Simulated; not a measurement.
LuSi2 (3 atoms in the cell), run with an electronic-structure code.

```
crystal:
  lattice:
    - [7.66851076, 0.0, 0.0]
    - [-3.83425538, 6.64112513, 0.0]
    - [0.0, 0.0, 6.96960496]
  atoms:
    - { symbol: Lu, position: [0.0, 0.0, 0.0] }
    - { symbol: Si, position: [0.3333333333, 0.6666666667, 0.5] }
    - { symbol: Si, position: [0.6666666667, 0.3333333333, 0.5] }
basis:
  ecutwfc: 420
kpoints:
  mp_grid: { grid: [9, 9, 8] }
hamiltonian:
  xc: pbesol
scf:
  occupations: { method: gaussian, width: 0.05 }
  max_iter: 75
output:
  forces: true
  eigenvalues: true
  stress: true
```

Command:
```bash
dft run input.yaml --threads 8 --pin off --max-ram 14336MiB --backend cpu --events-out ev --progress --plain --runs-dir out
```

What does the convergence history look like?

Answer. It converged, after 12 iterations. The residual falls at every step. The input holds a fault (a lattice typed in bohr). The SCF closed all the same, which doesn't make the results meaningful for the real system.

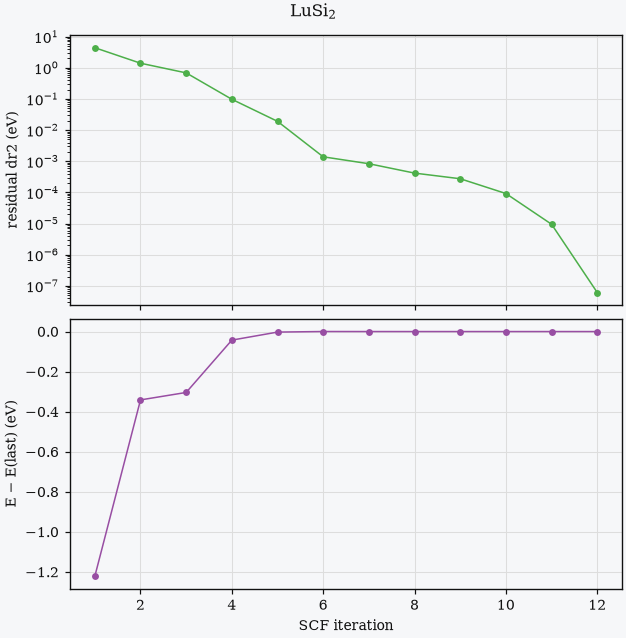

SCF iterations of a calculation: density residual dr2, Harris–Foulkes energy less its last value. The starting density is a sum of atomic densities corrected by a trained network.

The run behind this (3 atoms in its input) needed 5.7 s on 8 threads of Intel Xeon Platinum 8375C (Ice Lake), with a peak memory of 1.1 GiB. The host was shared, and the program was a development build.
